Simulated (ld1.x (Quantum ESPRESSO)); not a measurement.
# A PAW potential for Ni, from input to tests

Aim: build the potential from the settings below, then test how well it stands in for the atom: other configurations, scattering, ghost states and the plane-wave cutoff that it needs.

The numbers are computed with ld1.x (Quantum ESPRESSO) 7.5 (PBEsol, scalar-relativistic, spin-unpolarised reference atom).

## (1) Settings

The settings as typed:

```
element                 : nickel (Ni, Z = 28)
type                    : PAW
frozen core             : [Ne]
valence charge          : 18
reference configuration : 3s2 3p6 3d8 4s2 4p0
partial waves           : 3s (bound): rcut 1.00, rcutus 1.05 bohr; 4s (bound): rcut 1.00, rcutus 1.05 bohr; 3p (bound): rcut 1.10, rcutus 1.35 bohr; 4p (bound, empty): rcut 1.10, rcutus 1.35 bohr; 3d (bound): rcut 0.95, rcutus 1.30 bohr; 3d channel at 0.85 Ry: rcut 0.95, rcutus 1.30 bohr
local potential         : all-electron potential smoothed inside 1.30 bohr (lloc = -1)
core correction         : not asked for
augmentation charge     : PSQ, inside the norm-conserving radii
```

An earlier all-electron run gives the scale for the radii.

All-electron outer shells of the reference configuration (PBEsol, scalar-relativistic, ld1.x):

```tsv
shell	level (eV)	outermost node (bohr)	outermost maximum (bohr)
2s	-980.86	0.07	0.21
2p	-844.17	–	0.16
3s	-110.78	0.30	0.64
3p	-71.25	0.27	0.65
3d	-8.90	–	0.63
4s	-5.66	0.92	2.24
4p	-1.19	1.00	3.14
```

## (2) The generation run

Ni.in reads:

```
 &input
   title='Ni', zed=28., rel=1, dft='PBESOL', iswitch=3,
   config='[Ar] 3d8 4s2 4p0',
   nld=3, rlderiv=1.50, eminld=-10.0, emaxld=5.0, deld=0.04
 /
 &inputp
   pseudotype=3, lpaw=.true., tm=.true., lloc=-1, rcloc=1.30,
   nlcc=.false.,
   which_augfun='PSQ', rmatch_augfun_nc=.true.,
   file_pseudopw='Ni.UPF', file_wfcaegen='ae.wfc', file_wfcncgen='nc.wfc', file_beta='beta', file_chi='chi', file_wfcusgen='us.wfc'
 /
6
3S  1  0   2.00   0.00  1.00  1.05  0.0
4S  2  0   2.00   0.00  1.00  1.05  0.0
3P  2  1   6.00   0.00  1.10  1.35  0.0
4P  3  1   0.00   0.00  1.10  1.35  0.0
3D  3  2   8.00   0.00  0.95  1.30  0.0
3D  3  2   0.00   0.85  0.95  1.30  0.0
 &test
   configts(1)='3s2 3p6 3d8 4s2 4p0'
 /
```

On the command line:

```
$ ld1.x < Ni.in > Ni.out
```

Output in Ni.out (without the banner and most projector matrices):

```text
     Program LD1 v.7.5
     --------------------------- All-electron run ----------------------------

     Ni
     scalar relativistic calculation

     atomic number is 28.00
     dft =PBESOL   lsd =0 sic =0 latt =0  beta=0.20 tr2=1.0E-14
     Exchange-correlation= PBESOL
                           (   1   4  10   8   0   0   0)
     mesh =1195 r(mesh) =  98.77016 a.u. xmin = -7.00 dx = 0.01250
     1 Ry =  13.60569312 eV, c = 137.03599908

     n l     nl                  e(Ry)          e(Ha)          e(eV)
     1 0     1S 1( 2.00)      -603.0081      -301.5041     -8204.3437
     2 0     2S 1( 2.00)       -72.0919       -36.0459      -980.8602
     2 1     2P 1( 6.00)       -62.0452       -31.0226      -844.1684
     3 0     3S 1( 2.00)        -8.1420        -4.0710      -110.7772
     3 1     3P 1( 6.00)        -5.2371        -2.6186       -71.2545
     3 2     3D 1( 8.00)        -0.6542        -0.3271        -8.9004
     4 0     4S 1( 2.00)        -0.4162        -0.2081        -5.6621
     4 1     4P 1( 0.00)        -0.0876        -0.0438        -1.1922

     final scf error:  5.1E-15 reached in  39 iterations

     Etot =   -3038.473244 Ry,   -1519.236622 Ha,  -41340.534517 eV

     Ekin =    3080.334450 Ry,    1540.167225 Ha,   41910.085242 eV
     Encl =   -7295.645835 Ry,   -3647.822917 Ha,  -99262.318363 eV
     Eh   =    1300.641018 Ry,     650.320509 Ha,   17696.122551 eV
     Exc  =    -123.802877 Ry,     -61.901438 Ha,   -1684.423945 eV

     normalization and overlap integrals

     s(1S/1S) =  1.000000  <r> =   0.0541  <r2> =    0.0039  r(max) =   0.0353
     s(2S/2S) =  1.000000  <r> =   0.2451  <r2> =    0.0709  r(max) =   0.2055
     s(2P/2P) =  1.000000  <r> =   0.2154  <r2> =    0.0570  r(max) =   0.1641
     s(3S/3S) =  1.000000  <r> =   0.7406  <r2> =    0.6339  r(max) =   0.6410
     s(3P/3P) =  1.000000  <r> =   0.7790  <r2> =    0.7171  r(max) =   0.6491
     s(3D/3D) =  1.000000  <r> =   1.0113  <r2> =    1.3894  r(max) =   0.6252
     s(4S/4S) =  1.000000  <r> =   2.7945  <r2> =    9.1358  r(max) =   2.2374
     s(4P/4P) =  1.000000  <r> =   4.3319  <r2> =   22.9842  r(max) =   3.1355

     ------------------------ End of All-electron run ------------------------

     --------------------- Generating PAW atomic setup --------------------

      Generating local potential from pseudized AE potential:
      Matching radius rcloc =   1.3000

      Local pseudo, rcloc= 1.307 Estimated cut-off energy=    14.58 Ry

      Computing core charge for PAW:

       r > 0.35 : true rho core
       r < 0.35 : rho core = a sin(br)/r    a=  64.77  b=   7.53

      Integrated core pseudo-charge :   4.09
      Wfc-us  3S rcutus= 1.044  Estimated cut-off energy=    47.70 Ry
      Wfc-us  4S rcutus= 1.044  Estimated cut-off energy=    89.90 Ry
      Wfc-us  3P rcutus= 1.340  Estimated cut-off energy=    47.20 Ry
      Wfc-us  4P rcutus= 1.340  Estimated cut-off energy=    88.75 Ry
      Wfc-us  3D rcutus= 1.307  Estimated cut-off energy=    67.77 Ry
      Wfc-us  3D rcutus= 1.307  Estimated cut-off energy=    89.55 Ry

     Required augmentation: PSQ   radius:    1.350000

     Q pseudized with Bessel functions
     Expected ecutrho=     444.3913 due to l1=  2   l2=  2

     Estimated PAW energy = -426.014901 Ryd

     The PAW screened D coefficients
     3.95214     1.15776     0.00000     0.00000     0.00000     0.00000
     1.15776     0.28077     0.00000     0.00000     0.00000     0.00000
     0.00000     0.00000    -3.90990    -0.26581     0.00000     0.00000
     0.00000     0.00000    -0.26581    -0.32795     0.00000     0.00000
     0.00000     0.00000     0.00000     0.00000    -2.18240    -1.23882
     0.00000     0.00000     0.00000     0.00000    -1.23882    -0.70402

     The PAW descreened D coefficients (US)
    -2.99643    -1.01745     0.00000     0.00000     0.00000     0.00000
    -1.01745    -0.34803     0.00000     0.00000     0.00000     0.00000
     0.00000     0.00000     1.21368    -0.74518     0.00000     0.00000
     0.00000     0.00000    -0.74518    -1.06843     0.00000     0.00000
     0.00000     0.00000     0.00000     0.00000     3.11379     2.29936
     0.00000     0.00000     0.00000     0.00000     2.29936     1.66683

     ------------------- End of pseudopotential generation -------------------

     [... the all-electron block is printed once more ...]


     Computing logarithmic derivative in   1.50918
     Computing logarithmic derivative in   1.50918
     Computing the partial wave expansion
     R is outside the sphere for l=    0 j= 0.00
     R is outside the sphere for l=    0 j= 0.00
     R is outside the sphere for l=    1 j= 0.00
     R is outside the sphere for l=    1 j= 0.00
     R is outside the sphere for l=    2 j= 0.00
     R is outside the sphere for l=    2 j= 0.00

     ---------------------- Testing the pseudopotential ----------------------

     Ni
     scalar relativistic calculation

     atomic number is 28.00   valence charge is 18.00
     dft = SLA  PW   PSX  PSC   lsd =0 sic =0 latt =0  beta=0.20 tr2=1.0E-14
     mesh =1195 r(mesh) =  98.77016 xmin = -7.00 dx = 0.01250

     n l     nl             e AE (Ry)        e PS (Ry)    De AE-PS (Ry)
     1 0     3S   1( 2.00)       -8.14198       -8.14191       -0.00007
     2 1     3P   1( 6.00)       -5.23711       -5.23705       -0.00006
     3 2     3D   1( 8.00)       -0.65417       -0.65413       -0.00004
     2 0     4S   1( 2.00)       -0.41616       -0.41614       -0.00001
     3 1     4P   1( 0.00)       -0.08762       -0.08762       -0.00000

     eps = 3.6E-15  iter = 19

     Etot =   -3038.473244 Ry,   -1519.236622 Ha,  -41340.534517 eV
     Etotps =  -426.014893 Ry,    -213.007446 Ha,   -5796.227894 eV

     Ekin =     380.509369 Ry,     190.254685 Ha,    5177.093709 eV
     Encl =    -979.083962 Ry,    -489.541981 Ha,  -13321.115931 eV
     Ehrt =     296.362564 Ry,     148.181282 Ha,    4032.218103 eV
     Ecxc =    -123.802864 Ry,     -61.901432 Ha,   -1684.423775 eV

     ---------------------- End of pseudopotential test ----------------------
```

Wall time 1.8 s (1 thread of Neoverse-V2, shared host). (Generation and the later configuration tests together.)

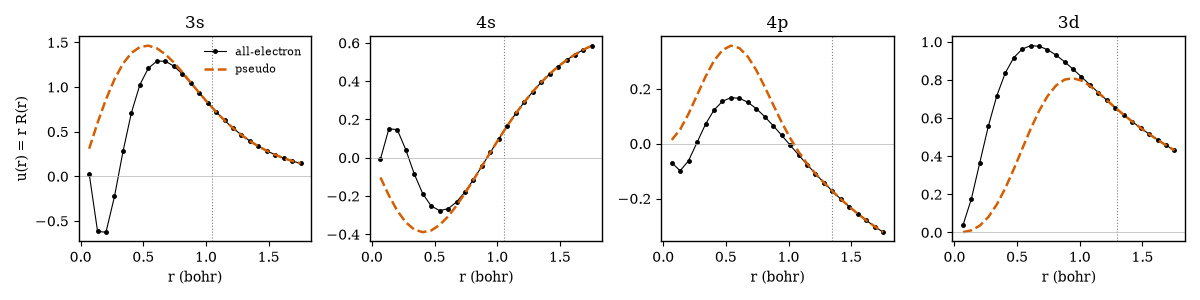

All-electron and pseudo partial waves (3s, 4s, 4p, 3d), with the matching radii dotted. The curves join 26 sampled radii, too few to resolve the innermost nodes.

## (3) Transferability test

Ni.test.in reads:

```
 &input
   title='Ni', zed=28., rel=1, dft='PBESOL', iswitch=2,
   config='[Ar] 3d8 4s2 4p0'
 /
 &test
   file_pseudo='Ni.UPF', nconf=8,
   configts(1)='3s2 3p6 3d8 4s2 4p0',
   configts(2)='3s2 3p6 3d8 4s1 4p0',
   configts(3)='3s2 3p6 3d8 4s0 4p0',
   configts(4)='3s2 3p6 3d7 4s0 4p0',
   configts(5)='3s2 3p6 3d7 4s2 4p1',
   configts(6)='3s2 3p6 3d6 4s0 4p0',
   configts(7)='3s2 3p6 3d8.5 4s1.5 4p0',
   configts(8)='3s2 3p6 3d7 4s2 4p0'
 /
```

On the command line:

```
$ ld1.x < Ni.test.in > Ni.test.out
```

Ni.test.out, the pseudopotential blocks, each with the warnings that came before it:

```text
     ---------------------- Testing the pseudopotential ----------------------

     Ni
     scalar relativistic calculation

     atomic number is 28.00   valence charge is 18.00
     dft =SLA  PW   PSX  PSC   lsd =0 sic =0 latt =0  beta=0.20 tr2=1.0E-14
     mesh =1195 r(mesh) =  98.77016 xmin = -7.00 dx = 0.01250

     n l     nl             e AE (Ry)        e PS (Ry)    De AE-PS (Ry)
     1 0     3S   1( 2.00)       -8.14198       -8.14191       -0.00007
     2 1     3P   1( 6.00)       -5.23711       -5.23705       -0.00006
     3 2     3D   1( 8.00)       -0.65417       -0.65413       -0.00004
     2 0     4S   1( 2.00)       -0.41616       -0.41614       -0.00001
     3 1     4P   1( 0.00)       -0.08762       -0.08762       -0.00000

     eps = 9.5E-15  iter = 17

     Etot =   -3038.473244 Ry,   -1519.236622 Ha,  -41340.534517 eV
     Etotps =  -426.014892 Ry,    -213.007446 Ha,   -5796.227882 eV

     Ekin =     380.509370 Ry,     190.254685 Ha,    5177.093723 eV
     Encl =    -979.083962 Ry,    -489.541981 Ha,  -13321.115930 eV
     Ehrt =     296.362564 Ry,     148.181282 Ha,    4032.218101 eV
     Ecxc =    -123.802864 Ry,     -61.901432 Ha,   -1684.423775 eV

     ---------------------- End of pseudopotential test ----------------------

     ---------------------- Testing the pseudopotential ----------------------

     Ni
     [...]
     n l     nl             e AE (Ry)        e PS (Ry)    De AE-PS (Ry)
     1 0     3S   1( 2.00)       -8.81180       -8.81175       -0.00006
     2 1     3P   1( 6.00)       -5.90798       -5.90794       -0.00004
     3 2     3D   1( 8.00)       -1.31961       -1.31956       -0.00005
     2 0     4S   1( 1.00)       -0.96845       -0.96846        0.00001
     3 1     4P   1( 0.00)       -0.55314       -0.55313       -0.00000

     eps = 1.6E-15  iter = 18

     Etot =   -3037.787020 Ry,   -1518.893510 Ha,  -41331.197968 eV
     Etotps =  -425.328604 Ry,    -212.664302 Ha,   -5786.890458 eV
     dEtot_ae =       0.686224 Ry
     dEtot_ps =       0.686288 Ry,   Delta E=      -0.000064 Ry

     [...]
     ---------------------- End of pseudopotential test ----------------------

     ---------------------- Testing the pseudopotential ----------------------

     Ni
     [...]
     n l     nl             e AE (Ry)        e PS (Ry)    De AE-PS (Ry)
     1 0     3S   1( 2.00)       -9.58546       -9.58539       -0.00007
     2 1     3P   1( 6.00)       -6.68239       -6.68235       -0.00003
     3 2     3D   1( 8.00)       -2.08291       -2.08281       -0.00010
     2 0     4S   1( 0.00)       -1.57641       -1.57646        0.00005
     3 1     4P   1( 0.00)       -1.08772       -1.08776        0.00004

     eps = 6.2E-15  iter = 10

     Etot =   -3036.518386 Ry,   -1518.259193 Ha,  -41313.937317 eV
     Etotps =  -424.059816 Ry,    -212.029908 Ha,   -5769.627724 eV
     dEtot_ae =       1.954858 Ry
     dEtot_ps =       1.955076 Ry,   Delta E=      -0.000217 Ry

     [...]
     ---------------------- End of pseudopotential test ----------------------

     ---------------------- Testing the pseudopotential ----------------------

     Ni
     [...]
     n l     nl             e AE (Ry)        e PS (Ry)    De AE-PS (Ry)
     1 0     3S   1( 2.00)      -11.04312      -11.04331        0.00019
     2 1     3P   1( 6.00)       -8.12347       -8.12365        0.00018
     3 2     3D   1( 7.00)       -3.45662       -3.45677        0.00015
     2 0     4S   1( 0.00)       -2.43992       -2.43968       -0.00024
     3 1     4P   1( 0.00)       -1.84973       -1.85042        0.00069

     eps = 9.5E-15  iter = 16

     Etot =   -3033.766837 Ry,   -1516.883419 Ha,  -41276.500594 eV
     Etotps =  -421.308143 Ry,    -210.654071 Ha,   -5732.189300 eV
     dEtot_ae =       4.706407 Ry
     dEtot_ps =       4.706749 Ry,   Delta E=      -0.000342 Ry

     [...]
     ---------------------- End of pseudopotential test ----------------------

     ---------------------- Testing the pseudopotential ----------------------

     Ni
     [...]
     n l     nl             e AE (Ry)        e PS (Ry)    De AE-PS (Ry)
     1 0     3S   1( 2.00)       -8.75066       -8.75088        0.00022
     2 1     3P   1( 6.00)       -5.83227       -5.83243        0.00016
     3 2     3D   1( 7.00)       -1.19199       -1.19226        0.00027
     2 0     4S   1( 2.00)       -0.59447       -0.59440       -0.00007
     3 1     4P   1( 1.00)       -0.19200       -0.19200        0.00000

     eps = 6.1E-15  iter = 20

     Etot =   -3037.695744 Ry,   -1518.847872 Ha,  -41329.956093 eV
     Etotps =  -425.237290 Ry,    -212.618645 Ha,   -5785.648075 eV
     dEtot_ae =       0.777500 Ry
     dEtot_ps =       0.777601 Ry,   Delta E=      -0.000102 Ry

     [...]
     ---------------------- End of pseudopotential test ----------------------

     Warning: n=3, l=2 expected 0 nodes, found 1
     ---------------------- Testing the pseudopotential ----------------------

     Ni
     [...]
     n l     nl             e AE (Ry)        e PS (Ry)    De AE-PS (Ry)
     1 0     3S   1( 2.00)      -12.69658      -12.69835        0.00177
     2 1     3P   1( 6.00)       -9.75639       -9.75799        0.00160
     3 2     3D   1( 6.00)       -5.02992       -5.03158        0.00166
     2 0     4S   1( 0.00)       -3.40905       -3.40770       -0.00135
     3 1     4P   1( 0.00)       -2.72761       -2.73146        0.00384

     eps = 2.8E-15  iter = 19

     Etot =   -3029.539189 Ry,   -1514.769595 Ha,  -41218.980514 eV
     Etotps =  -417.079463 Ry,    -208.539731 Ha,   -5674.655177 eV
     dEtot_ae =       8.934054 Ry
     dEtot_ps =       8.935429 Ry,   Delta E=      -0.001375 Ry

     [...]
     ---------------------- End of pseudopotential test ----------------------

     ---------------------- Testing the pseudopotential ----------------------

     Ni
     [...]
     n l     nl             e AE (Ry)        e PS (Ry)    De AE-PS (Ry)
     1 0     3S   1( 2.00)       -7.94228       -7.94224       -0.00004
     2 1     3P   1( 6.00)       -5.04274       -5.04273       -0.00001
     3 2     3D   1( 8.50)       -0.48586       -0.48582       -0.00005
     2 0     4S   1( 1.50)       -0.37127       -0.37127        0.00000
     3 1     4P   1( 0.00)       -0.06830       -0.06830       -0.00000

     eps = 9.1E-15  iter = 21

     Etot =   -3038.560536 Ry,   -1519.280268 Ha,  -41341.722182 eV
     Etotps =  -426.102149 Ry,    -213.051075 Ha,   -5797.415085 eV
     dEtot_ae =      -0.087292 Ry
     dEtot_ps =      -0.087258 Ry,   Delta E=      -0.000034 Ry

     [...]
     ---------------------- End of pseudopotential test ----------------------

     ---------------------- Testing the pseudopotential ----------------------

     Ni
     [...]
     n l     nl             e AE (Ry)        e PS (Ry)    De AE-PS (Ry)
     1 0     3S   1( 2.00)       -9.32653       -9.32701        0.00048
     2 1     3P   1( 6.00)       -6.40837       -6.40878        0.00042
     3 2     3D   1( 7.00)       -1.76634       -1.76681        0.00047
     2 0     4S   1( 2.00)       -1.10409       -1.10406       -0.00003
     3 1     4P   1( 0.00)       -0.64347       -0.64359        0.00013

     eps = 5.2E-15  iter = 11

     Etot =   -3037.286252 Ry,   -1518.643126 Ha,  -41324.384667 eV
     Etotps =  -424.827696 Ry,    -212.413848 Ha,   -5780.075268 eV
     dEtot_ae =       1.186992 Ry
     dEtot_ps =       1.187195 Ry,   Delta E=      -0.000203 Ry

     [...]
     ---------------------- End of pseudopotential test ----------------------
```

Energies count from the reference configuration 3s2 3p6 3d8 4s2 4p0; the error is all-electron less pseudo. A star marks tests that logged a warning.

| valence configuration | charge | ΔE all-electron (eV) | error AE − PS (meV) |
| --- | --- | --- | --- |
| 3s2 3p6 3d8 4s1 4p0 | +1 | 9.337 | -0.9 |
| 3s2 3p6 3d8 4s0 4p0 | +2 | 26.597 | -3.0 |
| 3s2 3p6 3d7 4s0 4p0 | +3 | 64.034 | -4.7 |
| 3s2 3p6 3d7 4s2 4p1 | 0 | 10.578 | -1.4 |
| 3s2 3p6 3d6 4s0 4p0 * | +4 | 121.554 | -19 |
| 3s2 3p6 3d8.5 4s1.5 4p0 | 0 | -1.188 | -0.5 |
| 3s2 3p6 3d7 4s2 4p0 | +1 | 16.150 | -2.8 |

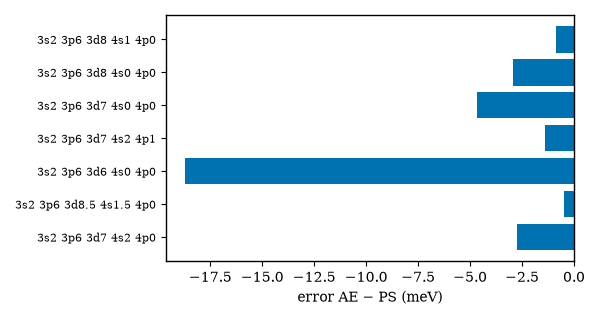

Error of the potential in each test configuration.

## (4) Logarithmic derivatives

Taken from the files of the generation run. The phase is arctan(r·u′/u) with u = r·R, unwrapped, with energies in Ry. A pole is an energy at which the radial function vanishes at the test radius. The pseudo phase is shifted by a multiple of π to meet the all-electron one at the reference energy. Levels narrower than the energy grid can be missing from the poles. Left out: s, where the overlap operator is not positive , so their phases aren't trusted. The last column is the largest difference on the grid between −1 and +1 Ry.

```tsv
channel	radius (bohr)	reference (Ry)	poles AE	poles PS	window around the reference with phases within 0.05 rad (Ry)	largest difference near zero (rad)
p	1.51	-0.09	-4.67	-4.67	below 3.4	0.000
d	1.51	-0.65	0.37	0.37	the whole range	0.000
```

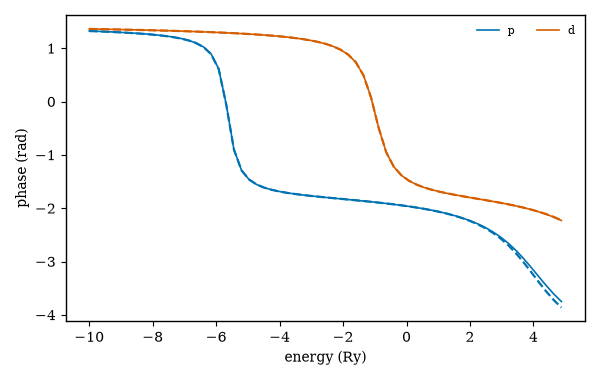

Phases by channel: all-electron solid, pseudo dashed.

## (5) Plane-wave convergence, by spherical Bessel functions

This step uses the generator's waves and projectors in a separate script. Basis: spherical Bessel functions vanishing at 20 bohr, q² up to the cutoff; potential fixed at the reference.

No cutoffs are read. The overlap operator is not positive in s (lowest eigenvalue -52.368), so the test is not defined there. The ghost test is not conclusive.

## (6) What came out

| quantity | value |
| --- | --- |
| cutoffs | not determined |
| bound ghosts | not determined |
| largest test error (AE − PS) | -19 meV, for 3s2 3p6 3d6 4s0 4p0 (this test logged a warning) |
| largest phase difference near zero energy, channels read | 0.000 rad |
| lowest eigenvalue of the overlap (Bessel basis) | -52.368 (s) |
| density cutoff estimated by the generator | 444 Ry |

**Reading.** The overlap operator is not positive definite in s, so a plane-wave run would break down once the basis is large enough. The worst unpolarised test, 3s2 3p6 3d6 4s0 4p0, is off by 19 meV on 121.6 eV; by total energies transferability rates as good. No cutoffs are read. Ghosts could not be judged. Near zero energy the phases of the channels with partial waves that could be evaluated agree within 0.001 rad.
